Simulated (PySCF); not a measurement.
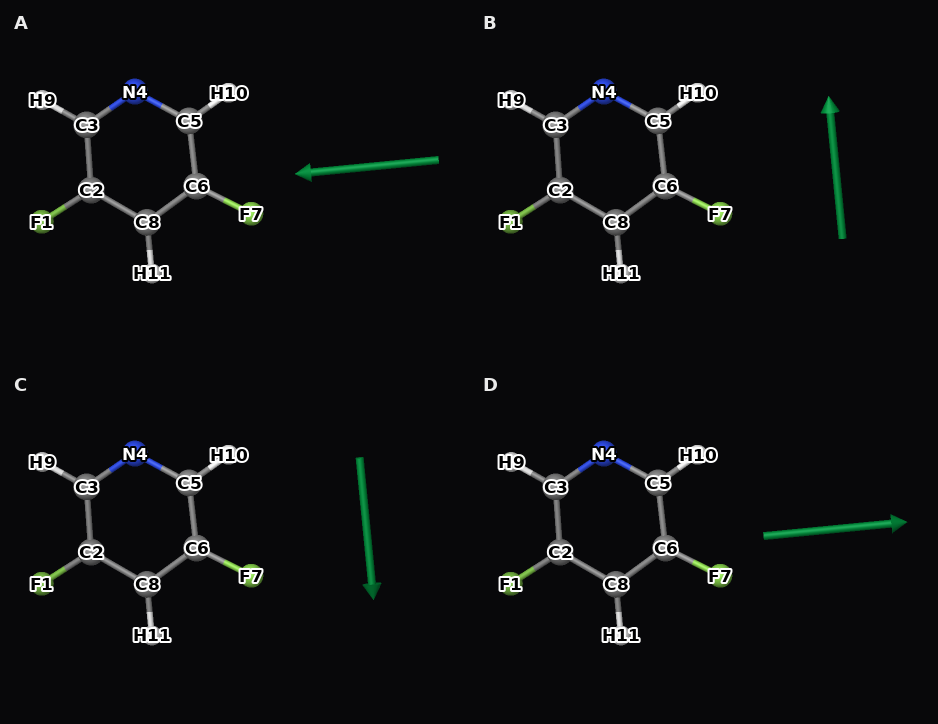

The same molecule four times, each with an arrow. Computed geometry: PBE0-D3(BJ)/def2-SVP optimisation. No frequency run is at hand to confirm it as a minimum. Method: CAM-B3LYP/def2-SVPD, gas phase (PySCF 2.14.0).

> Which arrow points along the dipole moment, from the negative to the positive end?

C. The dipole moment is 0.90 D; it points from the side of N4, H9, H10 to the side of H11 (the outermost atoms at the two ends).

Time and hardware: the TDDFT CAM-B3LYP/def2-SVPD run behind this (11 atoms in its input) took 1.8 min of wall time on one thread (processor not recorded).
